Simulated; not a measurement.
# W(100) / 2 × (2 Mo(100), 2 W(100)) / W(100): do interface resistances add?, part 2 of 2

Aim: resistance against the number of bilayers, first W(100) / 2 × (2 Mo(100), 2 W(100)) / W(100).

unnamed code; plane-wave DFT, PBE, PAW files; ballistic transport by layer matching (Landauer), zero bias.

So far. Step 2 (With 2 films): The lead's potential steps by 1.3 meV from period to period, small in itself. The program estimates the junction's conductance to 6.6 % from the k-mesh, 1.8 % from the leads' distance from neutral and 96 % from their steps; more lead layers would test the latter. Step 3 (With 3 films, bilayers 3): The conductance of the junction is 8.6e14 S/m², 0.33 % under the 8.7e14 S/m² of the last finished run, within the error estimates, leads' steps apart, of 6.6 and 6.4 %.

## (4) With 4 films, bilayers 4

The stack now holds 4 films; the k-mesh follows the cell, and the energies span -0.27 to 0.27 eV.

System of this step: W(100) / 4 × (2 Mo(100), 2 W(100)) / W(100). The cell holds 24 atoms: 16 W and 8 Mo. Cell: a = 3.165 Å, b = 3.165 Å, c = 37.765 Å, α = 90.0°, β = 90.0°, γ = 90.0°. It derives from W and Mo. Regions: lead, 10 atoms (10 W); films, 14 atoms (8 Mo and 6 W). The structure is stacked along c, and the current runs across the ab planes.

input.yaml

```yaml
crystal:
  lattice:
    - [3.1648, 0.0, 0.0]
    - [0.0, 3.1648, 0.0]
    - [0.0, 0.0, 37.7651991127]
  atoms:
    - { symbol: W, position: [0.0, 0.0, 0.0209505052] }
    - { symbol: W, position: [0.5, 0.5, 0.0628515156] }
    - { symbol: W, position: [0.0, 0.0, 0.1047525259] }
    - { symbol: W, position: [0.5, 0.5, 0.1466535363] }
    - { symbol: W, position: [0.0, 0.0, 0.1885545467] }
    - { symbol: Mo, position: [0.5, 0.5, 0.2301040415] }
    - { symbol: Mo, position: [0.0, 0.0, 0.2713020208] }
    - { symbol: W, position: [0.5, 0.5, 0.3128515156] }
    - { symbol: W, position: [0.0, 0.0, 0.3547525259] }
    - { symbol: Mo, position: [0.5, 0.5, 0.3963020208] }
    - { symbol: Mo, position: [0.0, 0.0, 0.4375] }
    - { symbol: W, position: [0.5, 0.5, 0.4790494948] }
    - { symbol: W, position: [0.0, 0.0, 0.5209505052] }
    - { symbol: Mo, position: [0.5, 0.5, 0.5625] }
    - { symbol: Mo, position: [0.0, 0.0, 0.6036979792] }
    - { symbol: W, position: [0.5, 0.5, 0.6452474741] }
    - { symbol: W, position: [0.0, 0.0, 0.6871484844] }
    - { symbol: Mo, position: [0.5, 0.5, 0.7286979792] }
    - { symbol: Mo, position: [0.0, 0.0, 0.7698959585] }
    - { symbol: W, position: [0.5, 0.5, 0.8114454533] }
    - { symbol: W, position: [0.0, 0.0, 0.8533464637] }
    - { symbol: W, position: [0.5, 0.5, 0.8952474741] }
    - { symbol: W, position: [0.0, 0.0, 0.9371484844] }
    - { symbol: W, position: [0.5, 0.5, 0.9790494948] }
kpoints:
  mp_grid: { grid: [12, 12, 1] }
hamiltonian:
  xc: pbe
scf:
  occupations: { method: fermi_dirac, width: 0.1 }
output:
  transmission:
    leads: [[0, 1]]
    kmesh: [24, 24]
    e_range: [-0.27, 0.27]
    de: 0.036
  write_potential: true
  write_density: true
  volumetric_format: npy
```

On the command line:

```bash
dft run input.yaml --threads 4 --pin off --max-ram 8192MiB --backend cpu --events-out ev --progress --plain --runs-dir out
```

Numbers of over 12 decimals in the logs are rounded to 6 here.

Log:

```text
[...]
Crystal: 24 atoms, lattice volume = 378.255 Å³
Basis set: ecut = 420 eV, 7439 PW (Γ)
Bands: 202, of which v1, the nominal top of the filled ones, is band 168 counted from 1 (167 counted from 0)
Symmetry: 16 space group operations
[...]
k-points: 28 of 144
[...]
--- Transmission ---
  basis      : 89 plane waves across, 75 finite elements along
  points     : 91, standing for a mesh of 24 x 24
[...]
filled         : 2.7 meV under the level at which it is neutral
    channels       : 1.302083e0 a spin
[...]
slowest decay  : 0.0335 /Å at (0.2500, 0.2500)
  junction   : crystal 0 to crystal 0, 0.70 to 36.88 Å
    transmission   : 1.106165e0 a spin
[...]
resistance     : 1.4212e-4 Ω µm² beyond half of each lead's own
[key lines of the parts left out:]
SCF converged after 7 iterations
Free energy (F): -205805.494170 eV
Fermi energy:    22.181243 eV
```

Elapsed: 2.9 min, on 4 threads of Arm Neoverse V2, shared host; peak memory 2.5 GiB.

Numbers from this step:

- free energy: -205805.4942 eV
- energy at zero smearing: -205805.2964 eV
- Fermi energy: 22.18 eV
- step of the lead's potential: 1.5 meV
- ballistic conductance of the lead: 9.68e14 S/m²
- estimated errors of the lead's conductance: 0, 6.8, 0.2 % (band edges, k-mesh, distance from neutral)
- lead conductance per cell: 1.251 G₀
- conductance of the junction: 8.51e14 S/m²
- junction conductance per cell: 1.100 G₀
- estimated errors of the junction's conductance: 0, 0.2, 6.4, 13.7, 0.2 % (energy step, band edges, k-mesh, leads' steps, distance from neutral)
- area resistance that the stack adds (contact term taken off, spin by spin): 0.1421 fΩ m²

Per spin. Transmission, zone mean against energy, zero at the Fermi level:

| energy (eV) | transmission, zone mean |
| --- | --- |
| -0.270 | 1.10 |
| -0.234 | 1.09 |
| -0.198 | 1.09 |
| -0.162 | 1.09 |
| -0.126 | 1.07 |
| -0.090 | 1.06 |
| -0.054 | 1.05 |
| -0.018 | 1.08 |
| 0.018 | 1.11 |
| 0.054 | 1.14 |
| 0.090 | 1.17 |
| 0.126 | 1.23 |
| 0.162 | 1.26 |
| 0.198 | 1.34 |
| 0.234 | 1.37 |
| 0.270 | 1.38 |

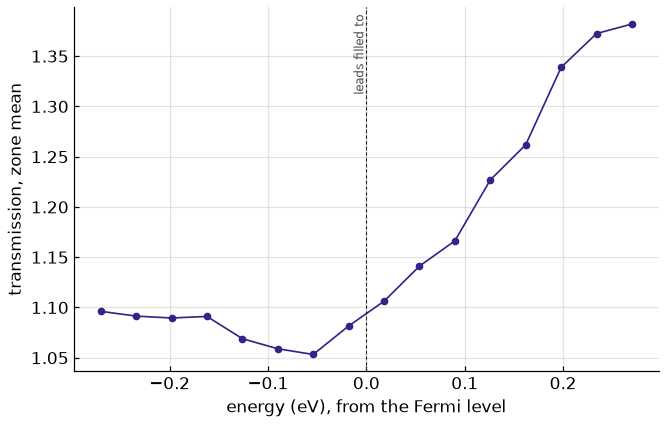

Transmission, zone mean, plotted against energy.

The conductance of the junction is 8.5e14 S/m², 1.6 % under the 8.6e14 S/m² of the last finished run, within the error estimates, leads' steps apart, of 6.4 and 6.4 %. The estimate from the leads' steps, 14 %, is larger still.

## (5) With 5 films, bilayers 5

The stack now holds 5 films; the k-mesh follows the cell, and the energies span -0.27 to 0.27 eV.

System of this step: W(100) / 5 × (2 Mo(100), 2 W(100)) / W(100). The cell holds 28 atoms: 18 W and 10 Mo. Its edges and angles: a = 3.165 Å, b = 3.165 Å, c = 44.042 Å, α = 90.0°, β = 90.0°, γ = 90.0°. It derives from W and Mo. Regions: lead, 10 atoms (10 W); films, 18 atoms (10 Mo and 8 W). The structure is stacked along c, and the current runs across the ab planes.

input.yaml

```yaml
crystal:
  lattice:
    - [3.1648, 0.0, 0.0]
    - [0.0, 3.1648, 0.0]
    - [0.0, 0.0, 44.0416988909]
  atoms:
    - { symbol: W, position: [0.0, 0.0, 0.0179647929] }
    - { symbol: W, position: [0.5, 0.5, 0.0538943787] }
    - { symbol: W, position: [0.0, 0.0, 0.0898239646] }
    - { symbol: W, position: [0.5, 0.5, 0.1257535504] }
    - { symbol: W, position: [0.0, 0.0, 0.1616831362] }
    - { symbol: Mo, position: [0.5, 0.5, 0.1973113019] }
    - { symbol: Mo, position: [0.0, 0.0, 0.2326380474] }
    - { symbol: W, position: [0.5, 0.5, 0.2682662131] }
    - { symbol: W, position: [0.0, 0.0, 0.3041957989] }
    - { symbol: Mo, position: [0.5, 0.5, 0.3398239646] }
    - { symbol: Mo, position: [0.0, 0.0, 0.3751507101] }
    - { symbol: W, position: [0.5, 0.5, 0.4107788757] }
    - { symbol: W, position: [0.0, 0.0, 0.4467084616] }
    - { symbol: Mo, position: [0.5, 0.5, 0.4823366272] }
    - { symbol: Mo, position: [0.0, 0.0, 0.5176633728] }
    - { symbol: W, position: [0.5, 0.5, 0.5532915384] }
    - { symbol: W, position: [0.0, 0.0, 0.5892211243] }
    - { symbol: Mo, position: [0.5, 0.5, 0.6248492899] }
    - { symbol: Mo, position: [0.0, 0.0, 0.6601760354] }
    - { symbol: W, position: [0.5, 0.5, 0.6958042011] }
    - { symbol: W, position: [0.0, 0.0, 0.7317337869] }
    - { symbol: Mo, position: [0.5, 0.5, 0.7673619526] }
    - { symbol: Mo, position: [0.0, 0.0, 0.8026886981] }
    - { symbol: W, position: [0.5, 0.5, 0.8383168638] }
    - { symbol: W, position: [0.0, 0.0, 0.8742464496] }
    - { symbol: W, position: [0.5, 0.5, 0.9101760354] }
    - { symbol: W, position: [0.0, 0.0, 0.9461056213] }
    - { symbol: W, position: [0.5, 0.5, 0.9820352071] }
kpoints:
  mp_grid: { grid: [12, 12, 1] }
hamiltonian:
  xc: pbe
scf:
  occupations: { method: fermi_dirac, width: 0.1 }
output:
  transmission:
    leads: [[0, 1]]
    kmesh: [24, 24]
    e_range: [-0.27, 0.27]
    de: 0.036
  write_potential: true
  write_density: true
  volumetric_format: npy
```

Log:

```text
[...]
Crystal: 28 atoms, lattice volume = 441.120 Å³
Basis set: ecut = 420 eV, 8667 PW (Γ)
Bands: 236, of which v1, the nominal top of the filled ones, is band 196 counted from 1 (195 counted from 0)
Symmetry: 16 space group operations
[...]
k-points: 28 of 144
[...]
--- Transmission ---
  basis      : 89 plane waves across, 87 finite elements along
  points     : 91, standing for a mesh of 24 x 24
[...]
filled         : 19.3 meV under the level at which it is neutral
    channels       : 1.246528e0 a spin
[...]
slowest decay  : 0.0101 /Å at (0.2917, 0.2917)
  junction   : crystal 0 to crystal 0, 0.70 to 43.16 Å
    transmission   : 1.100070e0 a spin
[...]
resistance     : 1.4523e-4 Ω µm² beyond half of each lead's own
[key lines of the parts left out:]
SCF converged after 7 iterations
Free energy (F): -236487.225935 eV
Fermi energy:    22.131432 eV
```

Run time: 4 min. Hardware: 4 threads; peak memory 3.3 GiB.

This step gave:

| Item | Value |
| --- | --- |
| free energy | -236487.2259 eV |
| energy at zero smearing | -236487.0003 eV |
| Fermi energy | 22.13 eV |
| ballistic conductance of the lead | 9.55e14 S/m² |
| estimated errors of the lead's conductance | 0, 6.7, 1.6 % (band edges, k-mesh, distance from neutral) |
| lead conductance per cell | 1.234 G₀ |
| conductance of the junction | 8.39e14 S/m² |
| junction conductance per cell | 1.084 G₀ |
| estimated errors of the junction's conductance | 0.1, 0.3, 6.8, 0.5, 1.3 % (energy step, band edges, k-mesh, leads' steps, distance from neutral) |
| area resistance that the stack adds (contact term taken off, spin by spin) | 0.1452 fΩ m² |

Per spin. The transmission, zone mean by energy, zero at the Fermi level:

| energy (eV) | transmission, zone mean |
| --- | --- |
| -0.270 | 1.09 |
| -0.234 | 1.11 |
| -0.198 | 1.10 |
| -0.162 | 1.07 |
| -0.126 | 1.08 |
| -0.090 | 1.04 |
| -0.054 | 1.04 |
| -0.018 | 1.07 |
| 0.018 | 1.10 |
| 0.054 | 1.11 |
| 0.090 | 1.15 |
| 0.126 | 1.21 |
| 0.162 | 1.24 |
| 0.198 | 1.28 |
| 0.234 | 1.34 |
| 0.270 | 1.38 |

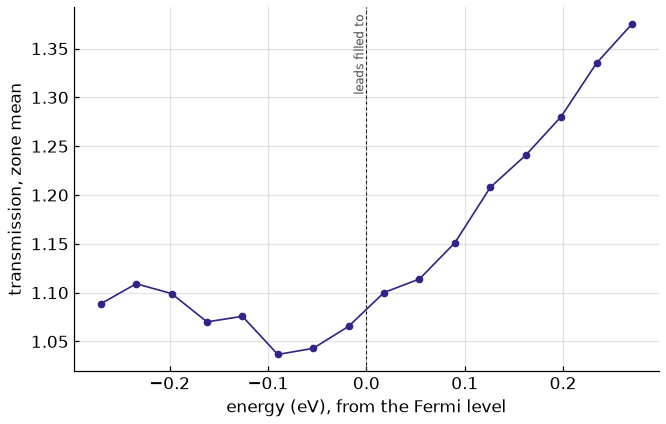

Transmission, zone mean against energy.

The conductance of the junction is 8.4e14 S/m², 1.4 % under the 8.5e14 S/m² of the last finished run, within the error estimates, leads' steps apart, of 6.4 and 6.8 %.

## (6) Cost and result by level

Times are for 4 threads of Arm Neoverse V2, shared host. The series side by side:

| no. | bilayers | area resistance that the stack adds (contact term taken off, spin by spin) (fΩ m²) | conductance of the junction (S/m²) | time | memory (GiB) |
| --- | --- | --- | --- | --- | --- |
| 1 | 2 | 0.1008 | 8.68e14 | 5.1 min | 1.3 |
| 2 | 3 | 0.09459 | 8.65e14 | 2.5 min | 1.9 |
| 3 | 4 | 0.1421 | 8.51e14 | 2.9 min | 2.5 |
| 4 | 5 | 0.1452 | 8.39e14 | 4 min | 3.3 |

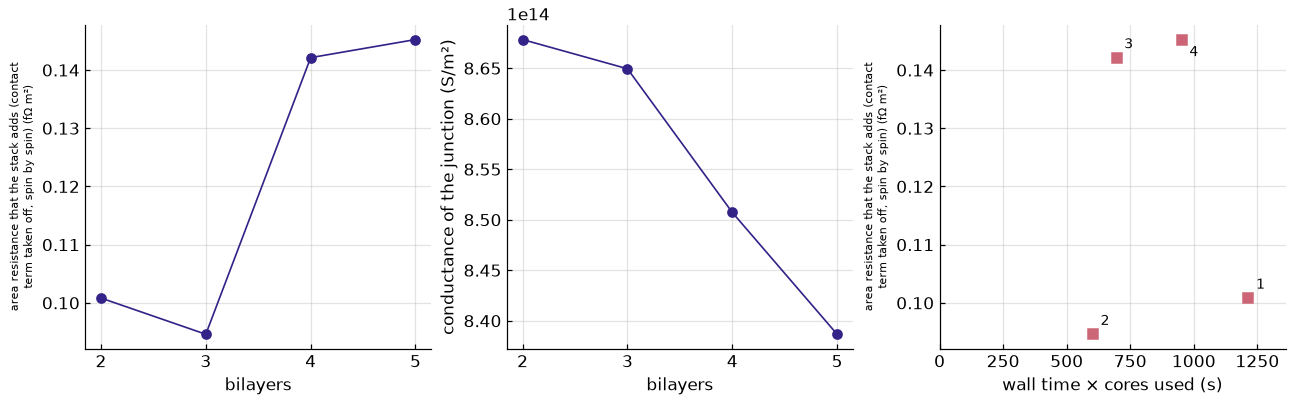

The series as plots; the last panel sets the first result against cost, with the runs numbered as in the table.

## (7) With 3 films

This step: plane-wave DFT, PBE, PAW files; ballistic transport by layer matching (Landauer), zero bias; changed: kpoints.mp_grid.shift = [0.5, 0.5, 0.0], scf.mixing.algorithm = "anderson", scf.mixing.beta = 0.1.

System of this step: W(100) / 3 × (2 Mo(100), 2 W(100)) / W(100). The cell holds 20 atoms: 14 W and 6 Mo. Its edges and angles: a = 3.165 Å, b = 3.165 Å, c = 31.489 Å, α = 90.0°, β = 90.0°, γ = 90.0°. It derives from W and Mo. Regions: lead, 10 atoms (10 W); films, 10 atoms (6 Mo and 4 W). The structure is stacked along c, and the current runs across the ab planes.

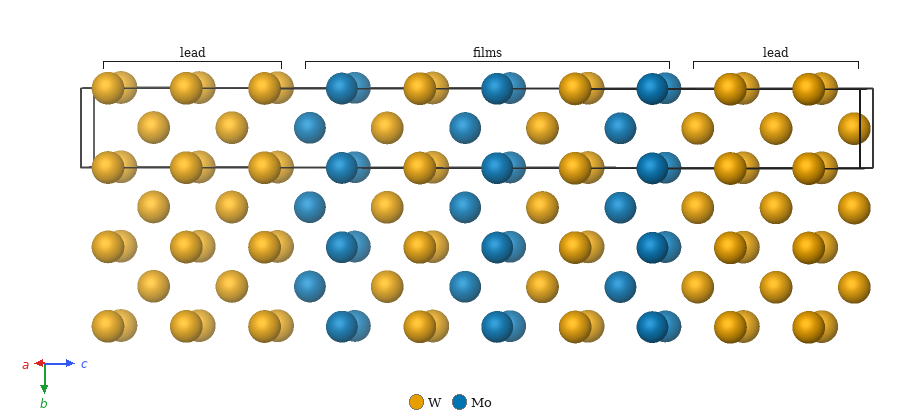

The cell of this step (tungsten orange, molybdenum blue). 1×3×1 cells are drawn. Some periodic images of atoms are drawn too.

input.yaml

```yaml
crystal:
  lattice:
    - [3.1648, 0.0, 0.0]
    - [0.0, 3.1648, 0.0]
    - [0.0, 0.0, 31.4886993345]
  atoms:
    - { symbol: W, position: [0.0, 0.0, 0.0251264745] }
    - { symbol: W, position: [0.5, 0.5, 0.0753794234] }
    - { symbol: W, position: [0.0, 0.0, 0.1256323724] }
    - { symbol: W, position: [0.5, 0.5, 0.1758853213] }
    - { symbol: W, position: [0.0, 0.0, 0.2261382703] }
    - { symbol: Mo, position: [0.5, 0.5, 0.2759696376] }
    - { symbol: Mo, position: [0.0, 0.0, 0.3253794234] }
    - { symbol: W, position: [0.5, 0.5, 0.3752107908] }
    - { symbol: W, position: [0.0, 0.0, 0.4254637397] }
    - { symbol: Mo, position: [0.5, 0.5, 0.4752951071] }
    - { symbol: Mo, position: [0.0, 0.0, 0.5247048929] }
    - { symbol: W, position: [0.5, 0.5, 0.5745362603] }
    - { symbol: W, position: [0.0, 0.0, 0.6247892092] }
    - { symbol: Mo, position: [0.5, 0.5, 0.6746205766] }
    - { symbol: Mo, position: [0.0, 0.0, 0.7240303624] }
    - { symbol: W, position: [0.5, 0.5, 0.7738617297] }
    - { symbol: W, position: [0.0, 0.0, 0.8241146787] }
    - { symbol: W, position: [0.5, 0.5, 0.8743676276] }
    - { symbol: W, position: [0.0, 0.0, 0.9246205766] }
    - { symbol: W, position: [0.5, 0.5, 0.9748735255] }
kpoints:
  mp_grid: { grid: [12, 12, 1], shift: [0.5, 0.5, 0.0] }
hamiltonian:
  xc: pbe
scf:
  occupations: { method: fermi_dirac, width: 0.1 }
  mixing: { algorithm: anderson, beta: 0.1 }
output:
  transmission:
    leads: [[0, 1]]
    kmesh: [24, 24]
    e_range: [-0.27, 0.27]
    de: 0.036
  write_potential: true
  write_density: true
  volumetric_format: npy
```

Log:

```text
[...]
Crystal: 20 atoms, lattice volume = 315.390 Å³
Basis set: ecut = 420 eV, 6209 PW (Γ)
Bands: 168, of which v1, the nominal top of the filled ones, is band 140 counted from 1 (139 counted from 0)
Symmetry: 16 space group operations
[...]
k-points: 21 of 144
[...]
SCF iter   1: F=—  HF=-175123.750808 eV  |F-HF|=—  |Δ(HF+E_count)|=         —  Δρ=3.25e-3  dr2=1.85e0  ethr=1.77e-3  ⟨swp⟩=4.2  Hψ=12951  notcnv=0
[...]
SCF iter  13: F=-175123.730736 eV  HF=-175123.730736 eV  |F-HF|=9.60e-10  |Δ(HF+E_count)|=   5.77e-8  Δρ=3.40e-6  dr2=2.24e-8  ethr=3.57e-11  ⟨swp⟩=2.7  Hψ=8624  notcnv=0
SCF 1 converged in 13 iterations: F = -175123.730736 eV  dr2 = 2.24e-8
[...]
transmission: 574 of 5733 steps passed
transmission: 1147 of 5733 steps passed
[...]
transmission: 5733 of 5733 steps passed
SCF converged after 13 iterations
Stability not checked: this state was not tested for a lower state beside it, because the mixer in use, unlike msr1, does not test its closes by its own steps (another_mixer; see scf.mixing.algorithm and scf.lower_state_search)
Free energy (F): -175123.730736 eV
[...]
Internal energy: -175123.372043 eV  (E = F + TS)
E sigma→0 (E₀):  -175123.551390 eV
Entropy (-TS):   -0.358694 eV (-17.935 meV/atom)
Fermi energy:    22.188716 eV
[...]
--- Band table (eV; the first three rows and the last of 21) ---
  k-point 0: bands = [... 136 lower, 21.5472, 21.6129, 21.7120, 21.7317, 22.0157, 22.0319, 22.0648, 22.0980, ... 24 higher]
  k-point 1: bands = [... 136 lower, 22.0057, 22.0583, 22.1274, 22.1343, 22.1390, 22.1624, 22.1912, 22.2050, ... 24 higher]
  k-point 2: bands = [... 136 lower, 22.0193, 22.0269, 22.0873, 22.1423, 22.5518, 22.5599, 22.5807, 22.6716, ... 24 higher]
  k-point 20: bands = [... 136 lower, 22.4296, 22.5316, 22.7387, 22.9316, 23.8197, 23.9132, 24.0048, 24.0323, ... 24 higher]
--- Transmission ---
  basis      : 89 plane waves across, 63 finite elements along
  points     : 91, standing for a mesh of 24 x 24
[...]
filled         : 28.3 meV under the level at which it is neutral
    channels       : 1.246528e0 a spin
[...]
slowest decay  : 0.0192 /Å at (0.2917, 0.2500)
  junction   : crystal 0 to crystal 0, 0.70 to 30.60 Å
    transmission   : 1.143823e0 a spin
[...]
resistance     : 9.4123e-5 Ω µm² beyond half of each lead's own
```

Run time: 2.7 min. Hardware: 4 threads; peak memory 1.7 GiB; 7.8 min of CPU time.

Numbers from this step:

```
free energy                                                                : -175123.7307 eV
energy at zero smearing                                                    : -175123.5514 eV
Fermi energy                                                               : 22.19 eV
step of the lead's potential                                               : 2.3 meV
ballistic conductance of the lead                                          : 9.48e14 S/m²
estimated errors of the lead's conductance                                 : 0, 6.7, 2.3 % (band edges, k-mesh, distance from neutral)
lead conductance per cell                                                  : 1.225 G₀
conductance of the junction                                                : 8.70e14 S/m²
junction conductance per cell                                              : 1.125 G₀
estimated errors of the junction's conductance                             : 0.4, 0.5, 6.5, 0.8, 1.7 % (energy step, band edges, k-mesh, leads' steps, distance from neutral)
area resistance that the stack adds (contact term taken off, spin by spin) : 0.09412 fΩ m²
```

Per spin. The transmission, zone mean by energy, zero at the Fermi level:

| energy (eV) | transmission, zone mean |
| --- | --- |
| -0.270 | 1.10 |
| -0.234 | 1.12 |
| -0.198 | 1.12 |
| -0.162 | 1.12 |
| -0.126 | 1.12 |
| -0.090 | 1.09 |
| -0.054 | 1.09 |
| -0.018 | 1.10 |
| 0.018 | 1.14 |
| 0.054 | 1.15 |
| 0.090 | 1.19 |
| 0.126 | 1.23 |
| 0.162 | 1.27 |
| 0.198 | 1.30 |
| 0.234 | 1.37 |
| 0.270 | 1.43 |

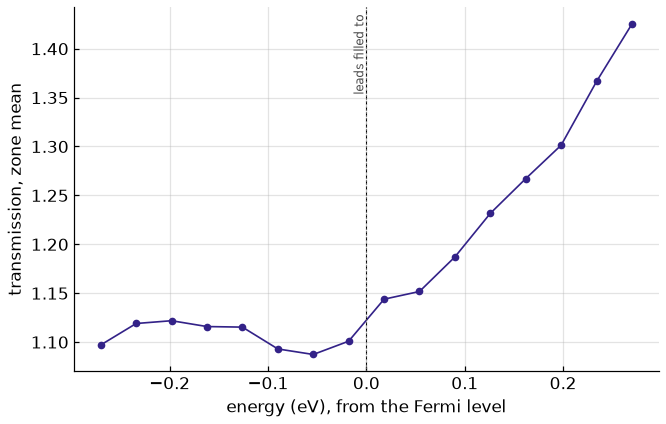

Transmission, zone mean against energy.

With the changed settings the conductance of the junction moves by 0.62 % from the earlier run's 8.6e14 S/m².

## (8) Results

```json
{
 "area resistance, 2 films": "0.101 fΩ m²",
 "area resistance, 3 films": "0.0946 fΩ m²",
 "area resistance, 4 films": "0.142 fΩ m²",
 "area resistance, 5 films": "0.145 fΩ m²"
}
```

**Reading.** The stack adds 0.10 fΩ m² with 2 films and 0.15 fΩ m² with 5. From 3 to 5 films it grows by 54 %, though no single step exceeds the two runs' error estimates together. The last film adds 0.0031 fΩ m², against 0.050 per film at the start: coherent reflections don't add like series resistors. Atoms sit on ideal sites and aren't relaxed. Spin-orbit coupling is left out, which matters for W. The program's estimate of the error from the leads' steps alone runs to 96 %, although the steps are small; only longer leads would test it. Mo(100) is stretched by 0.57 % in plane to fit W(100), at its own atomic volume.

[Logs are printed without paths, hosts, clocks, repeated set-up lines and the standing remarks that a program may print on its own settings, such as how far it seeks lower states.]

[Hosts, paths, dates, database ids (printed as entryN), source tags and the programs' standing remarks are cut or masked in the printed files.]
